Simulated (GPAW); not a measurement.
## In chain with one Fe atom in line: current against bias, fitted and tested on a withheld row

System: In chain with one Fe atom in line, 10 In and 1 Fe in the cell. Cell as run: a = 9.000, b = 9.000, c = 31.751 Å, angles 90.0, 90.0, 90.0°, 11 atoms. From the study “Ballistic transport through an In chain with one Fe atom in line, cheap and dear”.

Method: GPAW LCAO, PAW setups; Landauer transmission from Green's functions with principal layers (ASE), zero bias; GPAW LCAO, PAW setups; Landauer transmission from Green's functions with principal layers (ASE), zero bias (GPAW 26.7.0). Settings shared by all rows: DZP basis, PBE, grid spacing 0.18 Å, smearing width 0.1 eV, energies (-3, 3, 0.075) eV, broadening 0.0001 eV, 1×1×3 SCF mesh, 13 k-points along the leads, period 8.85 Å, temperature 300 K, collinear spin, starting moments 0 0 0 0 0 3 0 0 0 0 0 μB. The geometry was built from estimated bond lengths and not relaxed, so the numbers describe this model structure. Spin-orbit coupling is left out, which matters for the heavy atoms here. The currents use the zero-bias T(E) throughout, which holds only while the bias is small against the distance to the nearest feature. One magnetic start was tried; another order may lie lower. Within about eight thermal energies of the Fermi level ln T(E) bends sharply from one computed energy to the next, or the lead's channel count changes, so the thermal averages, above all the thermopower, rest on an interpolation that may be rough.

Current through one cell, from the zero-bias transmission. not self-consistent under bias; the bias window is split evenly.

Results; the value marked ? is withheld:

| bias (V) | current (μA) |
| --- | --- |
| 0.1 | 11.0 |
| 0.2 | 22.2 |
| 0.5 | ? |
| 1 | 119.8 |
| 1.5 | 178.9 |
| 2 | 239.8 |

What current should the row at bias = 0.5 V hold? Fit a suitable law to the other rows.

**Law.** With a transmission fixed at zero bias and a window split evenly, the current is odd in the bias: the first term is the conductance and the next ones follow the change of the transmission across the window. In symbols, I = c1 V + c3 V³ + c5 V⁵, with current in μA.

**Fit.** Least squares on 5 rows gives c1 = 118.187, c3 = 0.85176 and c5 = -0.10825.

| bias (V) | computed | fit | computed − fit |
| --- | --- | --- | --- |
| 0.1 | 11.0 | 11.82 | -0.82 |
| 0.2 | 22.2 | 23.64 | -1.44 |
| 1 | 119.8 | 118.93 | 0.87 |
| 1.5 | 178.9 | 179.33 | -0.43 |
| 2 | 239.8 | 239.72 | 0.08 |

In this fit the linear term is a conductance of 1.53 G₀ (G₀ = 77.48 μS).

**Prediction.** At bias = 0.5 V the law predicts 59.20 μA. The computed value is 57.1 μA, 2.10 below the prediction (3.5 % of it). The row lies between fitted rows, so this is an interpolation. The miss is 2.4 times the rms residual of the fit, 0.86.

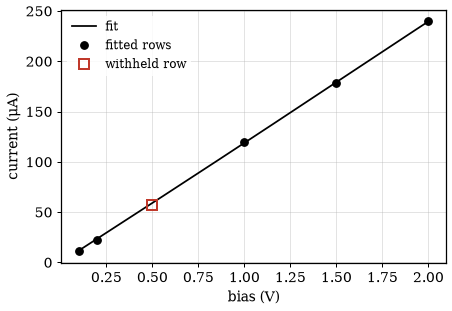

The rows, the fitted law and the withheld row.

The run (GPAW, transmission, PBE, LCAO, spin-polarised, In10Fe, 11 atoms, k-mesh 1×1×3, basis dzp, transverse mesh 1×1) took 6.2 min on 1 thread of Arm Neoverse V2, shared host.

[Hosts, paths, dates, database ids (printed as entryN), source tags and the programs' standing remarks are cut or masked in the printed files.]
